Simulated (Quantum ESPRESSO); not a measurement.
# Electron bands of InSe

A single layer of InSe with a hexagonal cell, 5.4 Å from its lowest to its highest nuclei, a = 4.088 Å in the plane. These bands were calculated in Quantum ESPRESSO with the PBE functional (a plane-wave cutoff of 1415 eV). Dots are the computed points. Zero is the top of the valence band.

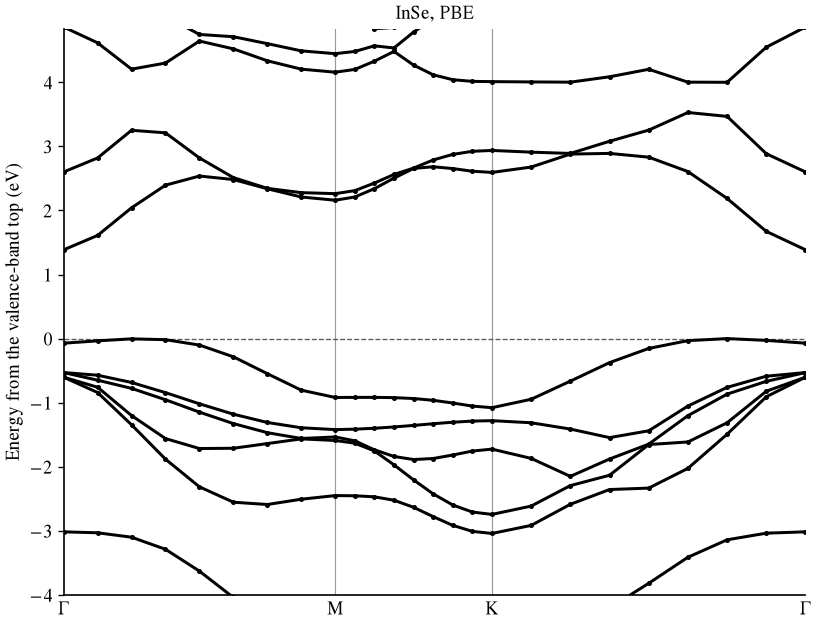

## Questions

1. Where on the path is the highest filled state?
2. Where is the bottom of the conduction band?
3. Is the gap on this path direct, and how large is it?

## Answers

1. Between Γ and K (about 25 % of the way from Γ). Another maximum, between Γ and M (about 25 % of the way from Γ), lies only 4 meV lower.
2. At Γ.
3. Indirect, 1.39 eV; the smallest vertical gap is 1.46 eV.

Gaps from PBE tend to fall short of measured ones, often by a third or more. Spin–orbit coupling is left out.

Measured cost of this study's runs, whether or not they are used above (Quantum ESPRESSO's pw.x, PBE, InSe, 4 atoms, cutoff 104 Ry), all on 8 MPI ranks of Arm Neoverse V2, shared host:

| run | k-mesh | wall time |
| --- | --- | --- |
| SCF | 9×9×1 | 85 s |
| bands at fixed density | – | 38 s |

Each time is that of one step. Some steps read the files of earlier runs, which need not all be listed here.

[This study's Quantum ESPRESSO runs used version 7.5.]
